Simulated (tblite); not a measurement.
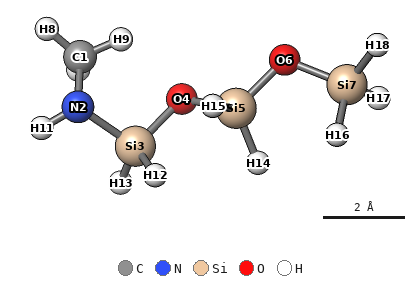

*The structure as given in the input (ball-and-stick view, seen at a tilt; atoms are numbered from 1 in the order of the input).*

Bond lengths as drawn: C–H 1.11 to 1.12 Å, C–N 1.45 Å, H–N 1.05 Å, H–Si 1.46 to 1.49 Å, N–Si 1.80 Å and O–Si 1.71 to 1.74 Å.

## Geometry relaxation of CH$_{11}$NO$_{2}$Si$_{3}$ (part 1 of 3)

The run: geometry relaxation of CH$_{11}$NO$_{2}$Si$_{3}$, SMILES CN[SiH2]O[SiH2]O[SiH3]. Method and program: GFN2-xTB geometry optimisation, gas phase (tblite 0.8.0).

It belongs to a series of runs on one base structure; here: H on Si replaced by NHCH3.

## The program's output
```
step      E/eV     max force
  0    -657.57605    3.568
  1    -658.02533    2.304
  2    -658.31282    1.634
  3    -658.39606    1.035
  4    -658.50702    0.689
  5    -658.55279    0.725
  6    -658.78057    0.716
  7    -658.83013    0.616
  8    -658.87455    0.483
  9    -658.91728    0.687
 10    -658.96113    0.629
 11    -659.00389    0.530
 12    -659.04212    0.401
 13    -659.07371    0.456
 14    -659.11096    0.489
 15    -659.15786    0.546
 16    -659.19621    0.489
 17    -659.22259    0.330
 18    -659.24861    0.372
 19    -659.27511    0.418
 20    -659.29644    0.487
 21    -659.31371    0.349
 22    -659.33150    0.286
 23    -659.34913    0.330
 24    -659.36816    0.332
 25    -659.38731    0.326
 26    -659.40671    0.376
 27    -659.42591    0.338
 28    -659.44140    0.250
 29    -659.45099    0.244
 30    -659.45630    0.245
 31    -659.46092    0.179
 32    -659.46835    0.146
 33    -659.47462    0.187
 34    -659.48132    0.191
 35    -659.48603    0.158
 36    -659.49002    0.144
 37    -659.49456    0.161
 38    -659.49894    0.170
 39    -659.50297    0.161
 40    -659.50636    0.128
 41    -659.50904    0.116
 42    -659.51128    0.147
 43    -659.51348    0.142
 44    -659.51591    0.150
 45    -659.51884    0.183
 46    -659.52247    0.156
 47    -659.52537    0.115
 48    -659.52731    0.133
 49    -659.52928    0.125
 50    -659.53234    0.153
 51    -659.53733    0.194
 52    -659.54251    0.185
 53    -659.54631    0.152
 54    -659.54862    0.117
 55    -659.55062    0.097
 56    -659.55243    0.080
 57    -659.55386    0.075
 58    -659.55470    0.077
 59    -659.55593    0.082
 60    -659.55740    0.092
 61    -659.55891    0.084
 62    -659.55999    0.070
 63    -659.56085    0.065
 64    -659.56179    0.076
 65    -659.56305    0.100
 66    -659.56458    0.096
 67    -659.56623    0.113
 68    -659.56779    0.103
 69    -659.56915    0.076
 70    -659.57011    0.071
 71    -659.57081    0.057
 72    -659.57154    0.077
 73    -659.57263    0.094
 74    -659.57407    0.081
 75    -659.57554    0.129
 76    -659.57642    0.073
 77    -659.57723    0.070
 78    -659.57804    0.077
 79    -659.57933    0.105
 80    -659.58059    0.111
 81    -659.58212    0.081
 82    -659.58348    0.072
 83    -659.58429    0.111
 84    -659.58498    0.078
 85    -659.58555    0.051
 86    -659.58647    0.051
 87    -659.58743    0.072
 88    -659.58897    0.135
 89    -659.59024    0.105
 90    -659.59119    0.094
 91    -659.59212    0.113
 92    -659.59300    0.077
 93    -659.59443    0.101
 94    -659.59574    0.127
 95    -659.59737    0.098
 96    -659.59858    0.078
 97    -659.59956    0.068
 98    -659.60053    0.099
 99    -659.60124    0.102
100    -659.60229    0.305
101    -659.60408    0.142
102    -659.60560    0.056
103    -659.60654    0.079
104    -659.60709    0.069
105    -659.60778    0.052
106    -659.60859    0.066
107    -659.60950    0.070
108    -659.61031    0.071
109    -659.61106    0.078
110    -659.61186    0.072
111    -659.61287    0.084
112    -659.61418    0.117
113    -659.61597    0.111
114    -659.61807    0.096
115    -659.62046    0.101
116    -659.62253    0.095
117    -659.62398    0.093
118    -659.62488    0.099
119    -659.62602    0.074
120    -659.62751    0.061
121    -659.62875    0.077
122    -659.63006    0.069
123    -659.63082    0.067
124    -659.63152    0.058
125    -659.63212    0.058
126    -659.63283    0.056
127    -659.63344    0.054
128    -659.63413    0.045
129    -659.63463    0.047
130    -659.63504    0.050
131    -659.63549    0.048
132    -659.63615    0.054
133    -659.63700    0.050
134    -659.63778    0.045
135    -659.63830    0.066
136    -659.63875    0.057
137    -659.63939    0.062
138    -659.64100    0.094
139    -659.64252    0.091
140    -659.64413    0.078
141    -659.64545    0.135
142    -659.64660    0.081
143    -659.64752    0.073
144    -659.64586    0.153
145    -659.64849    0.056
146    -659.64881    0.047
147    -659.64938    0.059
148    -659.64968    0.052
149    -659.65030    0.037
150    -659.65069    0.037
151    -659.65112    0.039
152    -659.65145    0.042
153    -659.65182    0.052
154    -659.65218    0.053
155    -659.65253    0.046
156    -659.65289    0.049
157    -659.65325    0.041
158    -659.65361    0.057
159    -659.65405    0.053
160    -659.65468    0.064
161    -659.65580    0.068
162    -659.65652    0.073
163    -659.65775    0.079
164    -659.65907    0.088
165    -659.66073    0.091
166    -659.66109    0.205
167    -659.66251    0.095
168    -659.66344    0.079
169    -659.66398    0.051
170    -659.66506    0.076
171    -659.66610    0.087
172    -659.66881    0.112
173    -659.67257    0.219
174    -659.67594    0.127
175    -659.67954    0.151
176    -659.68058    0.221
177    -659.68247    0.198
178    -659.68329    0.083
179    -659.68387    0.079
180    -659.68439    0.070
181    -659.68497    0.062
182    -659.68581    0.072
183    -659.68758    0.101
184    -659.68895    0.082
185    -659.68938    0.072
186    -659.69006    0.046
187    -659.69052    0.042
188    -659.69100    0.051
189    -659.69139    0.044
190    -659.69183    0.040
191    -659.69220    0.037
192    -659.69259    0.038
193    -659.69301    0.033
194    -659.69345    0.045
195    -659.69390    0.055
196    -659.69434    0.060
197    -659.69478    0.072
198    -659.69520    0.059
199    -659.69562    0.057
200    -659.69597    0.045
201    -659.69636    0.052
202    -659.69681    0.060
203    -659.69730    0.044
204    -659.69778    0.059
205    -659.69789    0.108
206    -659.69838    0.035
207    -659.69855    0.038
208    -659.69871    0.016
209    -659.69877    0.021
210    -659.69885    0.014
211    -659.69888    0.010
212    -659.69890    0.012
213    -659.69893    0.012
214    -659.69896    0.014
215    -659.69900    0.014
216    -659.69904    0.012
217    -659.69907    0.014
218    -659.69910    0.017
219    -659.69915    0.019
220    -659.69921    0.022
221    -659.69932    0.023
222    -659.69948    0.028
223    -659.69968    0.041
224    -659.69992    0.046
225    -659.70022    0.045
226    -659.70055    0.041
227    -659.70088    0.035
228    -659.70109    0.053
229    -659.70126    0.037
230    -659.70141    0.026
231    -659.70159    0.029
232    -659.70174    0.031
233    -659.70194    0.032
234    -659.70211    0.023
235    -659.70219    0.016
236    -659.70223    0.015
237    -659.70225    0.011
238    -659.70228    0.009
```

## Trajectory as extended XYZ (Å, eV, eV/Å), 27 of the 239 frames kept, from step=0 to step=238
```
18
Properties=species:S:1:pos:R:3:forces:R:3 step=0 energy=-657.57605
C    -2.9485    0.7365   -0.2824   -0.1530   0.1570  -0.7090
N    -2.7118   -0.4909    0.4490    0.9240  -1.6390  -0.2990
Si   -1.2918   -1.2754   -0.3406   -0.9790   1.2530  -0.1260
O    -0.4186    0.0277   -1.0835    1.5820  -2.1270   2.3880
Si    1.1071   -0.0190   -0.2580   -0.9900   1.5270  -1.5830
O     2.0835    1.3211   -0.6820    0.5620  -2.5770   0.8240
Si    3.7432    0.9167   -0.5175   -0.7840   0.3230  -0.0940
H    -3.7943    1.3173    0.1325    0.5080  -0.2860  -0.2240
H    -1.9849    1.2987   -0.2582   -1.1340  -0.1250   0.0060
H    -3.1361    0.4131   -1.3318   -0.2520   1.0520   0.3270
H    -3.5455   -1.1255    0.4669    0.9510   0.9610   0.0020
H    -0.5214   -1.9141    0.7214   -0.2980  -0.1150  -0.1310
H    -1.7239   -2.2234   -1.3811    0.3410   0.3020  -0.0190
H     1.7520   -1.2877   -0.6830   -0.2800   0.4710   0.0910
H     0.7660   -0.0249    1.1769    0.5070   0.3460  -0.3540
H     3.7938   -0.3378    0.2816    0.2140   0.4970  -0.1920
H     4.3377    0.6825   -1.8450   -0.2940   0.0580   0.1710
H     4.4848    1.9917    0.1585   -0.4270  -0.0790  -0.0780
18
Properties=species:S:1:pos:R:3:forces:R:3 step=9 energy=-658.91728
C    -3.0098    0.7892   -0.3511    0.0960  -0.1720   0.1890
N    -2.6499   -0.4777    0.2832   -0.1510  -0.0460  -0.1940
Si   -1.3378   -1.3917   -0.3300    0.0760  -0.0890  -0.0500
O    -0.3283   -0.2230   -0.8564    0.0400   0.2440  -0.0920
Si    1.1304   -0.1003   -0.2130    0.5040  -0.3550   0.3030
O     2.1523    1.0581   -0.6911   -0.1480   0.0450  -0.1180
Si    3.7636    0.9061   -0.5257    0.1580  -0.0370  -0.0910
H    -3.8246    1.2327    0.2088   -0.1080   0.1690   0.0530
H    -2.1331    1.4324   -0.3001   -0.0700   0.0090  -0.0130
H    -3.2984    0.7025   -1.4038   -0.0490  -0.1290   0.1070
H    -3.4516   -1.0215    0.5694   -0.0510   0.1890  -0.0180
H    -0.6800   -2.0996    0.7936   -0.4600   0.0500  -0.3720
H    -1.5811   -2.1708   -1.5582    0.0930   0.0010   0.2300
H     1.7549   -1.3459   -0.6978   -0.0370   0.0760   0.3590
H     0.9989    0.1812    1.2246    0.0270  -0.2080  -0.2040
H     3.9993   -0.2875    0.3121    0.1780   0.2590  -0.1790
H     4.2325    0.7208   -1.9052    0.0520   0.0660   0.2240
H     4.2543    2.1014    0.1642   -0.1490  -0.0710  -0.1340
18
Properties=species:S:1:pos:R:3:forces:R:3 step=18 energy=-659.24861
C    -3.1242    0.8720   -0.3751    0.0940  -0.0750   0.2030
N    -2.7208   -0.4323    0.1009    0.0340  -0.2060   0.0580
Si   -1.3941   -1.3608   -0.4353    0.0400  -0.3050   0.0420
O    -0.1917   -0.2897   -0.6711    0.0350  -0.0070  -0.0350
Si    1.2923   -0.3015   -0.0696    0.0390  -0.2370   0.1930
O     2.1965    0.8140   -0.8026   -0.0410  -0.1620   0.0280
Si    3.7971    0.9787   -0.6046    0.1630  -0.0040  -0.1550
H    -3.8633    1.2542    0.3167   -0.2970   0.2230  -0.0110
H    -2.2577    1.5273   -0.3159    0.0390   0.0550  -0.3240
H    -3.5350    0.8543   -1.3930    0.1010   0.0390   0.1680
H    -3.4329   -0.9009    0.6379   -0.0410  -0.0300  -0.1980
H    -1.1582   -2.3013    0.6622    0.0580   0.1180   0.0740
H    -1.3797   -2.1770   -1.6573   -0.1730   0.2370  -0.1020
H     1.8967   -1.6136   -0.3476   -0.1210   0.1790   0.1520
H     1.2422    0.0958    1.3358   -0.0290  -0.1590  -0.0190
H     4.3748   -0.0822    0.2247   -0.0470   0.0410   0.0230
H     4.3051    0.8163   -1.9592    0.0790   0.1670  -0.0460
H     3.9443    2.2531    0.0767    0.0690   0.1250  -0.0530
18
Properties=species:S:1:pos:R:3:forces:R:3 step=27 energy=-659.42591
C    -3.1683    0.9065   -0.3635    0.0710  -0.0280   0.0300
N    -2.7395   -0.3986    0.0972   -0.0690  -0.1290   0.0520
Si   -1.4290   -1.3697   -0.4512   -0.0920  -0.0380  -0.0400
O    -0.0999   -0.4340   -0.5508    0.0260   0.0270   0.0640
Si    1.3773   -0.4599    0.0804   -0.0230  -0.2340   0.2020
O     2.3082    0.5293   -0.7969   -0.2070  -0.0290   0.0910
Si    3.8383    1.0438   -0.6891    0.1860  -0.0530  -0.0810
H    -3.8599    1.3392    0.3557   -0.0820   0.0100   0.0960
H    -2.3104    1.5669   -0.4308    0.1940  -0.0310  -0.0780
H    -3.6617    0.8856   -1.3389   -0.0220  -0.0950  -0.0670
H    -3.5117   -0.9188    0.4979    0.1240   0.0970  -0.1580
H    -1.3314   -2.3530    0.6433    0.0630   0.1040  -0.2450
H    -1.4490   -1.9796   -1.8033   -0.1200   0.1360   0.2850
H     1.9324   -1.8083   -0.0363   -0.0120   0.0290  -0.0450
H     1.3172   -0.0631    1.4912    0.0100   0.1090  -0.1930
H     4.5577    0.1057    0.1601    0.1170  -0.0450   0.1020
H     4.3979    1.0426   -2.0333   -0.1080  -0.0220  -0.1120
H     3.8231    2.3718   -0.1081   -0.0550   0.1920   0.1000
18
Properties=species:S:1:pos:R:3:forces:R:3 step=37 energy=-659.49456
C    -3.1635    0.9139   -0.3679    0.0410   0.0670  -0.0020
N    -2.7509   -0.3794    0.1255    0.0180  -0.0430  -0.0540
Si   -1.4445   -1.3348   -0.4508    0.0120  -0.1060  -0.0210
O    -0.0620   -0.4780   -0.4628   -0.0400  -0.0540  -0.0240
Si    1.4204   -0.5671    0.1626   -0.0330   0.1260   0.0940
O     2.3708    0.4101   -0.7078   -0.0070  -0.0290  -0.0180
Si    3.8538    1.0687   -0.7013   -0.0130   0.0030   0.0090
H    -3.8103    1.3910    0.3685   -0.0060   0.0660   0.0400
H    -2.2805    1.5257   -0.5095    0.1190   0.0820  -0.0360
H    -3.7067    0.8674   -1.3181    0.0040  -0.0730  -0.0230
H    -3.5575   -0.9213    0.3909   -0.0580  -0.0740   0.0810
H    -1.3551   -2.4009    0.5466    0.0090  -0.0010  -0.0320
H    -1.5627   -1.8542   -1.8191    0.0520   0.0650   0.0030
H     1.9484   -1.9254    0.0608   -0.0470   0.0540  -0.0180
H     1.3568   -0.0383    1.5213    0.0070  -0.0560   0.0090
H     4.7018    0.2176    0.1374    0.0210   0.0800  -0.0240
H     4.3032    1.0877   -2.0908   -0.0740  -0.0500  -0.0050
H     3.7299    2.4237   -0.1617   -0.0040  -0.0580   0.0200
18
Properties=species:S:1:pos:R:3:forces:R:3 step=46 energy=-659.52247
C    -3.1317    0.9219   -0.3754    0.0350  -0.0110  -0.0100
N    -2.7566   -0.3808    0.1246    0.1130  -0.0520   0.0190
Si   -1.4622   -1.3413   -0.4690    0.0820  -0.1160  -0.0640
O    -0.0621   -0.5143   -0.4070   -0.0260   0.0320   0.0250
Si    1.4145   -0.5880    0.2341   -0.0110   0.0750   0.0580
O     2.3928    0.3326   -0.6662    0.0000   0.0200   0.0500
Si    3.8311    1.0782   -0.7244    0.0170   0.0300   0.0400
H    -3.7287    1.4452    0.3744    0.0220   0.0300  -0.0270
H    -2.2276    1.4898   -0.5721    0.0360   0.0440  -0.0130
H    -3.7107    0.8526   -1.3018   -0.0330   0.0710  -0.0310
H    -3.5734   -0.9047    0.3938   -0.0610  -0.0490   0.0760
H    -1.4010   -2.4659    0.4636   -0.0260   0.0160  -0.0280
H    -1.5512   -1.7608   -1.8748    0.0260   0.0450   0.0420
H     1.9213   -1.9468    0.1391    0.0190  -0.1080   0.0000
H     1.3782   -0.0580    1.5936   -0.0450   0.0010  -0.0410
H     4.8151    0.3616    0.0953   -0.0810  -0.0390  -0.0540
H     4.1871    1.0662   -2.1402   -0.0370   0.0100   0.0210
H     3.6562    2.4190   -0.1640   -0.0290   0.0020  -0.0620
18
Properties=species:S:1:pos:R:3:forces:R:3 step=55 energy=-659.55062
C    -3.0465    0.9162   -0.3962   -0.0560   0.0300   0.0210
N    -2.7289   -0.3966    0.1134    0.0900   0.0180   0.0150
Si   -1.4552   -1.3591   -0.5063    0.0380  -0.0460  -0.0610
O    -0.0703   -0.5336   -0.3080    0.0430  -0.0480  -0.0490
Si    1.3988   -0.6370    0.3425   -0.0140   0.0740   0.0610
O     2.3960    0.2733   -0.5443   -0.0270  -0.0160   0.0000
Si    3.7678    1.1051   -0.7542    0.0450   0.0230   0.0140
H    -3.5620    1.4979    0.3676   -0.0110   0.0630   0.0640
H    -2.1216    1.4222   -0.6598    0.0080  -0.0130  -0.0020
H    -3.6879    0.8720   -1.2819   -0.0070   0.0220  -0.0670
H    -3.5438   -0.8785    0.4547   -0.0800   0.0050  -0.0030
H    -1.4750   -2.5523    0.3337    0.0220  -0.0230  -0.0340
H    -1.4845   -1.6168   -1.9502   -0.0030  -0.0360   0.0310
H     1.8730   -2.0107    0.2599    0.0430  -0.0370  -0.0030
H     1.3170   -0.0842    1.6873    0.0280   0.0050   0.0310
H     4.8468    0.4573   -0.0012   -0.0610  -0.0130  -0.0200
H     4.0243    1.0749   -2.1931   -0.0490  -0.0080   0.0310
H     3.5432    2.4563   -0.2403   -0.0080  -0.0010  -0.0280
```

Cost: the GFN2-xTB geometry optimisation behind this (18 atoms in its input) took 1.8 s on one thread of Arm Neoverse V2, with a peak memory of 0.18 GiB. The host was shared with other jobs.
